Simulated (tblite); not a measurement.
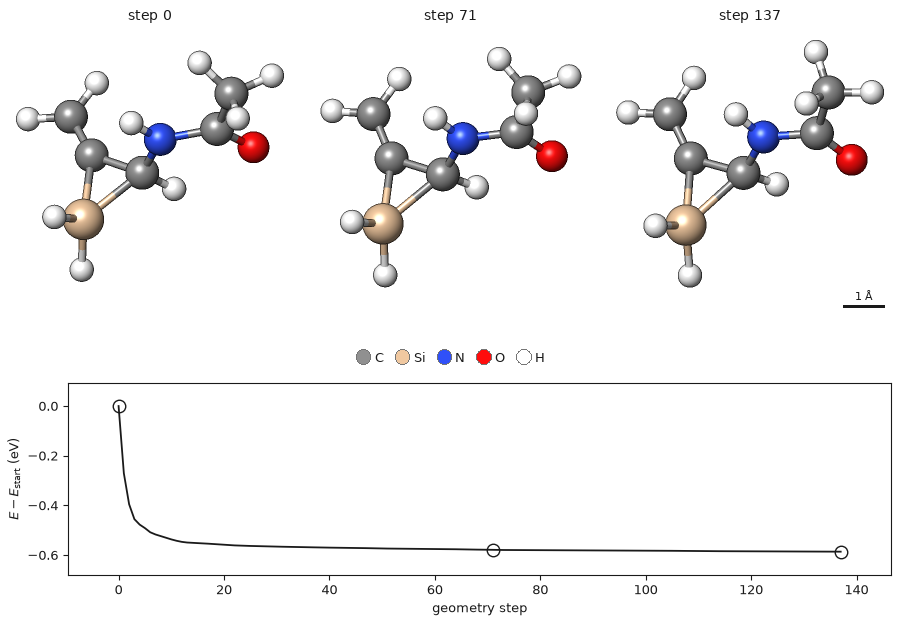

Frames of a relaxation of C5H9NOSi, marked on the history of the run. A ball-and-stick model, seen from a free direction.

Level of theory: GFN2-xTB geometry optimisation, gas phase in tblite 0.8.0. 

**What happens along the run?**

After 137 geometry steps the energy has fallen by 0.586 eV. The atom that moves furthest after the best rigid fit is an H atom (0.86 Å). Largest moves by element: H 0.86 Å, O 0.36 Å, C 0.29 Å, N 0.17 Å, Si 0.17 Å. Among the contacts that change: C–N 1.434 → 1.352 Å, C–Si 1.859 → 1.923 Å, H–N 1.054 → 1.008 Å, C–O 1.257 → 1.214 Å. Bond angles that change, for instance: C–C–C 143.8° → 135.5°, N–C–H 116.6° → 108.8°, Si–C–N 119.7° → 126.3°. Among other motions, torsion angles change about C–C by about 30°. From step 0 to 71: an H atom moves most (0.38 Å), energy −0.579 eV. From step 71 to 137: H atoms move most (0.55 Å), energy −0.007 eV.

Run time: the GFN2-xTB geometry optimisation behind this (17 atoms in its input) took 2.3 s of wall time on one thread of AMD EPYC, with a peak memory of 0.18 GiB. The host was shared with other jobs, which can slow a run.
